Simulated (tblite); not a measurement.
**Geometry relaxation of C₄H₁₃FSSi₂**

C₄H₁₃FSSi₂, computed with GFN2-xTB geometry optimisation, gas phase (tblite 0.8.0).

It belongs to a series of runs on one base structure; here: constitutional isomer.

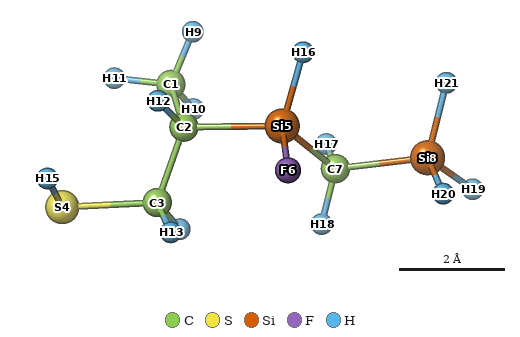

*The input geometry (ball-and-stick view, seen at a tilt; atoms are numbered from 1 in the order of the input).*

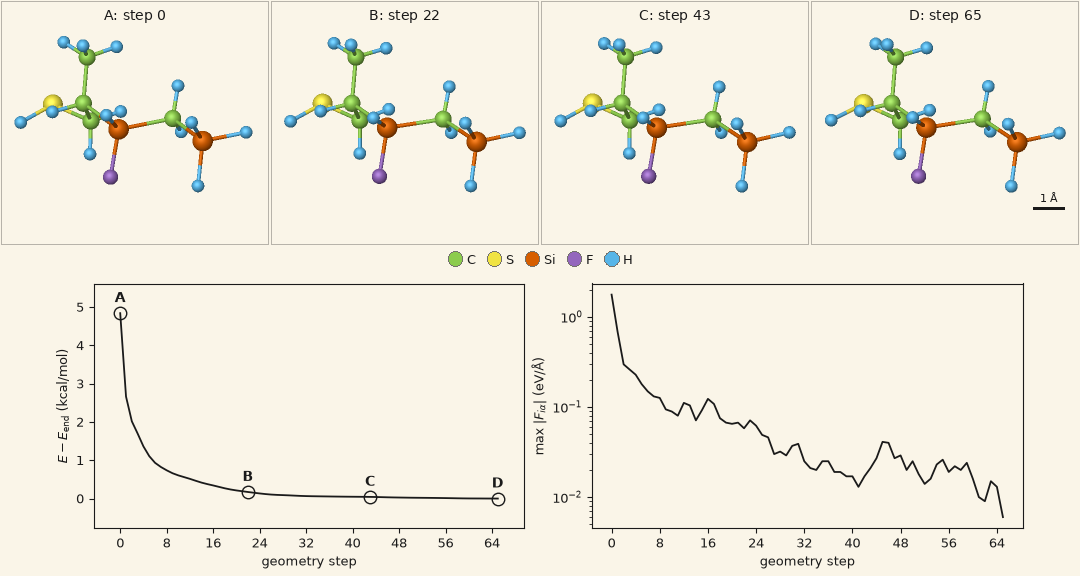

*Frames of the relaxation (ball-and-stick view, seen at a tilt) above the curves, on which the letters mark them (steps are counted from 0).*

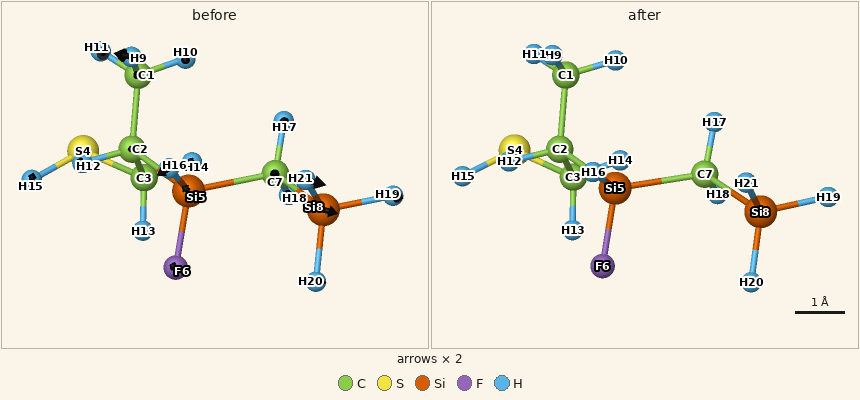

*Before (left) and after (right) the relaxation, at one scale (ball-and-stick view, seen at a tilt). The black arrows give the displacements, magnified 2 times.*

The largest move after the best rigid fit is that of H21, 0.22 Å. Largest moves by element: H 0.22 Å, Si 0.16 Å, C 0.09 Å, F 0.09 Å, S 0.04 Å. Among the contacts that change: C7–Si8 1.850 → 1.905 Å, C2–Si5 1.947 → 1.912 Å, Si5–H16 1.489 → 1.457 Å, Si5–C7 1.857 → 1.887 Å. Among the angles that change: Si5–C7–Si8 106.1° → 114.2°, F6–Si5–H16 110.1° → 103.9°, Si5–C2–H12 103.6° → 107.7°. The energy falls by 4.84 kcal/mol in 65 geometry steps. Largest force component: 1.8 eV/Å at the start, 0.006 eV/Å at the end. (Atoms are counted from 1 in the order of the input.)

The input and output of the run follow.

### Input file
```
{"job": {"kind": "relax", "xc": "GFN2-xTB", "basis": "xTB"}, "charge": 0, "multiplicity": 1}
C     -1.695400     1.373900    -0.080100
C     -1.276600    -0.011200     0.399700
C     -1.708900    -1.147600    -0.537800
S     -3.528400    -1.305800    -0.650100
Si     0.641600    -0.096400     0.723800
F      0.932100    -1.575600     1.258900
C      1.572500     0.173100    -0.859900
Si     3.364900     0.211900    -0.402200
H     -1.329200     2.161000     0.588900
H     -1.324900     1.584300    -1.080200
H     -2.796900     1.469200    -0.111200
H     -1.717800    -0.188000     1.401600
H     -1.332100    -2.111300    -0.200300
H     -1.336800    -0.970600    -1.558100
H     -3.727200    -1.636800     0.645300
H      0.981200     0.904200     1.773500
H      1.277900     1.115800    -1.324600
H      1.363600    -0.636000    -1.573200
H      4.156700     0.462000    -1.626000
H      3.826200    -1.079200     0.172500
H      3.648600     1.320100     0.544000
```

The first line tells a small driver script what to run in tblite; the rest is the geometry in Å.

Run as:
```bash
OMP_NUM_THREADS=1 python <driver script> task.json out
```

### The program's output
```
step      E/eV     max force
  0    -725.85415    1.764
  1    -725.94859    0.685
  2    -725.97656    0.333
  3    -725.99045    0.299
  4    -726.00501    0.275
  5    -726.01602    0.206
  6    -726.02358    0.158
  7    -726.02827    0.143
  8    -726.03205    0.136
  9    -726.03533    0.121
 10    -726.03778    0.112
 11    -726.03975    0.099
 12    -726.04172    0.120
 13    -726.04390    0.121
 14    -726.04597    0.087
 15    -726.04766    0.098
 16    -726.04917    0.130
 17    -726.05079    0.114
 18    -726.05240    0.090
 19    -726.05375    0.080
 20    -726.05482    0.066
 21    -726.05573    0.077
 22    -726.05660    0.064
 23    -726.05743    0.072
 24    -726.05822    0.064
 25    -726.05894    0.052
 26    -726.05950    0.054
 27    -726.05987    0.036
 28    -726.06012    0.036
 29    -726.06038    0.034
 30    -726.06070    0.050
 31    -726.06101    0.045
 32    -726.06123    0.029
 33    -726.06137    0.026
 34    -726.06147    0.026
 35    -726.06157    0.029
 36    -726.06166    0.025
 37    -726.06175    0.020
 38    -726.06183    0.020
 39    -726.06190    0.023
 40    -726.06196    0.020
 41    -726.06201    0.015
 42    -726.06207    0.017
 43    -726.06214    0.023
 44    -726.06226    0.029
 45    -726.06243    0.042
 46    -726.06260    0.042
 47    -726.06274    0.027
 48    -726.06285    0.030
 49    -726.06295    0.024
 50    -726.06305    0.027
 51    -726.06312    0.021
 52    -726.06318    0.015
 53    -726.06324    0.018
 54    -726.06331    0.024
 55    -726.06339    0.027
 56    -726.06349    0.023
 57    -726.06360    0.026
 58    -726.06372    0.025
 59    -726.06382    0.026
 60    -726.06389    0.016
 61    -726.06392    0.015
 62    -726.06394    0.013
 63    -726.06398    0.015
 64    -726.06400    0.014
 65    -726.06402    0.009
```

### Trajectory as extended XYZ (Å, eV, eV/Å), 5 of the 66 frames kept, from step=0 to step=65
```
21
Properties=species:S:1:pos:R:3:forces:R:3 step=0 energy=-725.85415
C    -1.6954    1.3739   -0.0801   -0.6250   0.1880   0.0880
C    -1.2766   -0.0112    0.3997    0.6770  -0.3410   0.4980
C    -1.7089   -1.1476   -0.5378    0.2110   0.4980   0.1240
S    -3.5284   -1.3058   -0.6501   -0.0840  -0.0680   0.2060
Si    0.6416   -0.0964    0.7238   -1.3470   0.9530   0.2590
F     0.9321   -1.5756    1.2589    0.1590  -0.3620   0.2480
C     1.5725    0.1731   -0.8599   -0.5530  -0.1150  -0.5700
Si    3.3649    0.2119   -0.4022    1.7630  -0.0220   0.0430
H    -1.3292    2.1610    0.5889   -0.0100  -0.2940  -0.1050
H    -1.3249    1.5843   -1.0802    0.0650  -0.0960  -0.0080
H    -2.7969    1.4692   -0.1112    0.4530  -0.1460  -0.0170
H    -1.7178   -0.1880    1.4016   -0.1280   0.0420  -0.4450
H    -1.3321   -2.1113   -0.2003    0.0430   0.0150   0.0700
H    -1.3368   -0.9706   -1.5581   -0.3140   0.0010   0.2750
H    -3.7272   -1.6368    0.6453    0.1030   0.1100  -0.3780
H     0.9812    0.9042    1.7735   -0.0830  -0.5350  -0.2670
H     1.2779    1.1158   -1.3246    0.0120  -0.1750  -0.0040
H     1.3636   -0.6360   -1.5732    0.0770   0.2800   0.1310
H     4.1567    0.4620   -1.6260   -0.0910  -0.0310   0.1490
H     3.8262   -1.0792    0.1725   -0.2020   0.3830  -0.1160
H     3.6486    1.3201    0.5440   -0.1250  -0.2840  -0.1820
21
Properties=species:S:1:pos:R:3:forces:R:3 step=16 energy=-726.04917
C    -1.7354    1.3564   -0.0764    0.0000  -0.0060  -0.0090
C    -1.2988   -0.0118    0.4410   -0.0170  -0.0010  -0.0060
C    -1.7240   -1.1185   -0.5089    0.0260  -0.0240  -0.0070
S    -3.5390   -1.2985   -0.6567   -0.0710   0.0300  -0.0040
Si    0.5877   -0.0600    0.7294   -0.0260   0.0040   0.0170
F     0.9231   -1.5404    1.3016   -0.0110  -0.0070  -0.0270
C     1.6074    0.1809   -0.8407    0.0360   0.0040   0.0040
Si    3.4676    0.2182   -0.4547    0.1230  -0.0060   0.0420
H    -1.3840    2.1439    0.5859   -0.0140   0.0060  -0.0050
H    -1.3218    1.5272   -1.0681   -0.0040   0.0470  -0.0030
H    -2.8194    1.4259   -0.1458   -0.0120  -0.0530  -0.0100
H    -1.7983   -0.1877    1.4007    0.0240   0.0060   0.0210
H    -1.3392   -2.0888   -0.1991    0.0420  -0.0210   0.0470
H    -1.3828   -0.9150   -1.5230   -0.0300   0.0150  -0.0360
H    -3.7491   -1.6250    0.6187    0.0070   0.0080  -0.0250
H     0.9490    0.8156    1.8374   -0.0060   0.0110  -0.0120
H     1.3330    1.1036   -1.3459   -0.0530   0.0580   0.0350
H     1.4083   -0.6201   -1.5508   -0.0340  -0.0670   0.0120
H     4.2384    0.4629   -1.6768   -0.0400  -0.0050  -0.0220
H     3.8629   -1.0555    0.1382    0.0270  -0.0250  -0.0070
H     3.7054    1.3036    0.4985    0.0340   0.0260  -0.0050
21
Properties=species:S:1:pos:R:3:forces:R:3 step=32 energy=-726.06123
C    -1.7623    1.3524   -0.0840   -0.0100   0.0020  -0.0060
C    -1.3025   -0.0073    0.4346    0.0170   0.0020   0.0130
C    -1.7328   -1.1176   -0.5108    0.0030   0.0050   0.0100
S    -3.5534   -1.2756   -0.6580   -0.0160  -0.0100  -0.0090
Si    0.5834   -0.0567    0.7460    0.0220   0.0080  -0.0030
F     0.8967   -1.5517    1.2937   -0.0080   0.0100   0.0110
C     1.6392    0.1835   -0.8005   -0.0050   0.0040  -0.0060
Si    3.5146    0.2164   -0.4619   -0.0070  -0.0060   0.0030
H    -1.4662    2.1479    0.5952    0.0070  -0.0110   0.0110
H    -1.3308    1.5553   -1.0619    0.0210   0.0080  -0.0030
H    -2.8457    1.3719   -0.1847   -0.0250   0.0070  -0.0120
H    -1.7965   -0.1811    1.3984   -0.0040  -0.0110   0.0040
H    -1.3525   -2.0882   -0.1937    0.0070   0.0030   0.0040
H    -1.3985   -0.9173   -1.5288   -0.0030  -0.0080   0.0070
H    -3.7721   -1.6168    0.6116    0.0190   0.0080  -0.0110
H     0.9293    0.8136    1.8640   -0.0060  -0.0170  -0.0120
H     1.3562    1.1077   -1.3020    0.0000   0.0100   0.0040
H     1.4293   -0.6221   -1.5057   -0.0030   0.0020   0.0010
H     4.2142    0.4495   -1.7307   -0.0160  -0.0080   0.0200
H     3.9363   -1.0577    0.1157    0.0030   0.0050  -0.0100
H     3.8052    1.3108    0.4678    0.0040  -0.0040  -0.0150
21
Properties=species:S:1:pos:R:3:forces:R:3 step=49 energy=-726.06295
C    -1.7638    1.3533   -0.0824    0.0020  -0.0100   0.0000
C    -1.3059   -0.0074    0.4350    0.0150  -0.0070   0.0110
C    -1.7233   -1.1225   -0.5105    0.0160  -0.0030   0.0020
S    -3.5401   -1.2975   -0.6729   -0.0180   0.0090  -0.0020
Si    0.5797   -0.0526    0.7543    0.0010   0.0060   0.0090
F     0.8824   -1.5457    1.3136    0.0120   0.0150  -0.0040
C     1.6341    0.1908   -0.7934   -0.0200   0.0020   0.0130
Si    3.5124    0.2064   -0.4706   -0.0110  -0.0030  -0.0050
H    -1.5017    2.1377    0.6234   -0.0020   0.0040  -0.0040
H    -1.2936    1.5777   -1.0376   -0.0040   0.0060  -0.0050
H    -2.8431    1.3637   -0.2247   -0.0060   0.0010  -0.0110
H    -1.8069   -0.1858    1.3945    0.0050  -0.0010   0.0080
H    -1.3380   -2.0876   -0.1831    0.0060  -0.0110   0.0020
H    -1.3815   -0.9292   -1.5268    0.0030   0.0130  -0.0050
H    -3.7661   -1.5965    0.6056    0.0050   0.0000  -0.0060
H     0.9218    0.8209    1.8708   -0.0020  -0.0140  -0.0120
H     1.3577    1.1255   -1.2797    0.0010   0.0030   0.0010
H     1.4105   -0.6017   -1.5090    0.0030  -0.0010   0.0060
H     4.1965    0.4254   -1.7489    0.0010  -0.0020  -0.0060
H     3.9380   -1.0670    0.1046   -0.0080   0.0030   0.0040
H     3.8217    1.3092    0.4422    0.0030  -0.0080   0.0010
21
Properties=species:S:1:pos:R:3:forces:R:3 step=65 energy=-726.06402
C    -1.7636    1.3477   -0.0817   -0.0010   0.0010   0.0000
C    -1.3024   -0.0095    0.4426   -0.0010  -0.0030   0.0010
C    -1.7070   -1.1237   -0.5098   -0.0060  -0.0020   0.0000
S    -3.5235   -1.2992   -0.6884    0.0050   0.0000  -0.0010
Si    0.5812   -0.0428    0.7693    0.0010   0.0020   0.0010
F     0.9040   -1.5313    1.3277   -0.0020  -0.0020   0.0020
C     1.6203    0.2034   -0.7868    0.0000   0.0030   0.0010
Si    3.5007    0.1955   -0.4812    0.0030  -0.0020  -0.0010
H    -1.5387    2.1326    0.6359    0.0020   0.0010   0.0030
H    -1.2655    1.5860   -1.0193   -0.0060   0.0010  -0.0060
H    -2.8375    1.3416   -0.2616   -0.0030   0.0030   0.0020
H    -1.8101   -0.1906    1.3978    0.0000  -0.0030   0.0030
H    -1.3231   -2.0901   -0.1836    0.0030   0.0030  -0.0010
H    -1.3579   -0.9231   -1.5225    0.0030  -0.0020   0.0050
H    -3.7602   -1.5835    0.5913    0.0000  -0.0040  -0.0040
H     0.9211    0.8304    1.8850    0.0000   0.0040  -0.0010
H     1.3480    1.1434   -1.2648    0.0020   0.0010  -0.0010
H     1.3831   -0.5837   -1.5041    0.0000   0.0040   0.0020
H     4.1766    0.3968   -1.7669    0.0010  -0.0020  -0.0020
H     3.9104   -1.0796    0.1010   -0.0020  -0.0040  -0.0010
H     3.8351    1.2966    0.4245    0.0010   0.0000   0.0000
```

### Summary

- outcome: converged
- total energy: −726.0640 eV
- hardware: 1 CPU thread, shared host
- wall time: 1.9 s
- peak memory: 0.18 GiB

Hardware: one thread of Intel Xeon at 2.5 GHz. The machine was shared with other jobs.
